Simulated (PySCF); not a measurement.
**C4H10GeO2 (SMILES C[C@H](CC=O)[O][GeH3]): density, localisation and related maps**

```xyz
17

C     0.1778   -0.3861   -1.9462
C     0.0654   -0.3403   -0.4246
C    -1.3588    0.0429    0.0008
C    -1.5671   -0.1251    1.4690
O    -0.7086   -0.3979    2.2625
O     1.0039    0.5852    0.0549
Ge    1.7447    0.6082    1.6534
H     1.1914   -0.6583   -2.2263
H    -0.5136   -1.1162   -2.3593
H    -0.0401    0.5949   -2.3613
H     0.2771   -1.3407   -0.0172
H    -2.1009   -0.5518   -0.5365
H    -1.5365    1.0948   -0.2409
H    -2.6125    0.0237    1.8051
H     0.9457    1.4213    2.6270
H     2.0197   -0.7858    2.1184
H     3.0055    1.3433    1.3044
```

Geometry: GFN2-xTB.

Computed with PySCF, PBE0/def2-SVPD, SCF density, gas phase.

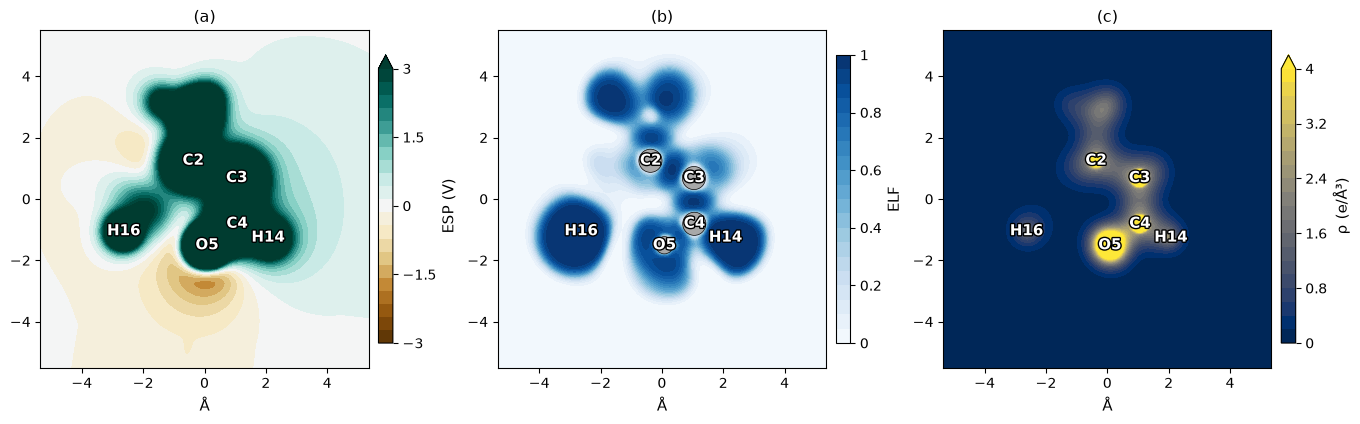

Figure 1. (a) electrostatic potential; (b) electron localisation function; (c) electron density on the plane of atoms O5, C4 and H14. Grey discs cover the atomic cores in the ELF map.

What does the map show?

- The plane passes through C, O and H nuclei.
- C–O (1.20 Å): ρ at the midpoint is about 3.4 e/Å³; the ELF peaks at about 0.85 between the atoms: a multiple bond.
- C–C (1.49 Å): ρ is about 1.8 e/Å³ halfway; the ELF peaks at about 0.95 between the atoms, as expected for localised, covalent bonding.
- C–H (1.11 Å): the density is about 2 e/Å³ at the midpoint; the ELF climbs to about 1 towards the hydrogen, as it does in any bond to H; an ordinary covalent bond to hydrogen.
- C–C (1.53 Å): ρ at the midpoint is about 1.7 e/Å³; the ELF peaks at about 0.95 between the atoms, as expected for a covalent bond.
- The ELF also peaks beside O5, away from the bonds: lone-pair regions.
- In this plane, outside the dense part of the molecule, the potential is most negative (−1.7 V) near O5.

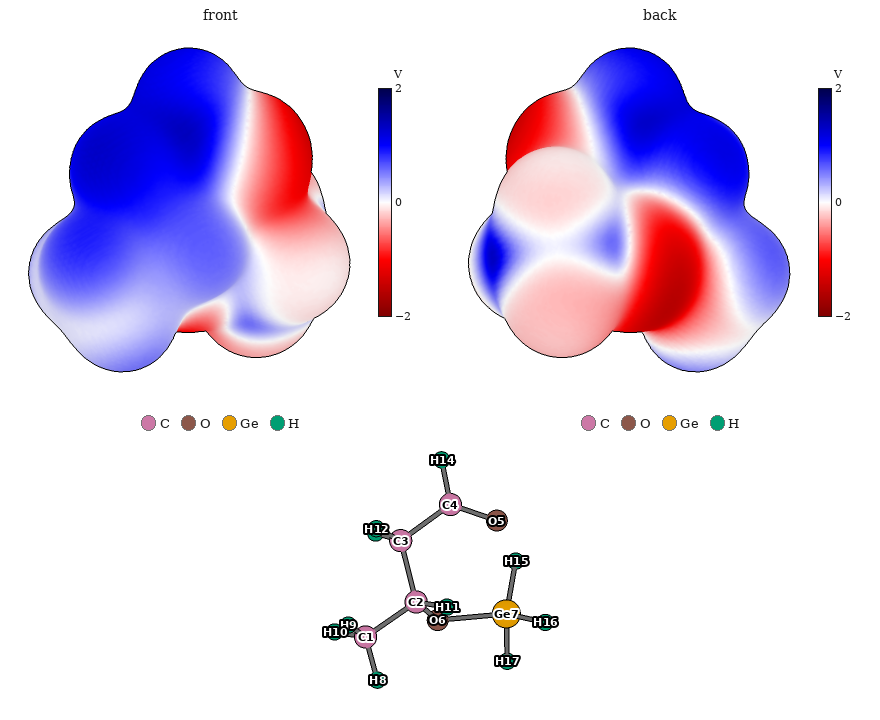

Figure 2. The electrostatic potential painted on the density surface at 0.002 e/bohr³, seen from the front and from behind; red is negative and blue positive. The bare structure is drawn below in the same view.

Describe the electrostatic potential map.

The most negative region (about −1.5 V, or −35 kcal/mol for a unit charge) lies over O6, the most positive (about +1.3 V, or +30 kcal/mol for a unit charge) over C4, Ge7 and H12. O6 is a likely acceptor of a hydrogen bond.

How polar is the molecule by this calculation?

Its dipole moment is 2.75 D.

Time and hardware: the TDDFT PBE0/def2-SVPD run behind this (17 atoms in its input) took 2.1 min of wall time on one thread of Arm Neoverse N1, with a peak memory of 0.98 GiB. The host was shared with other jobs, which can slow a run.
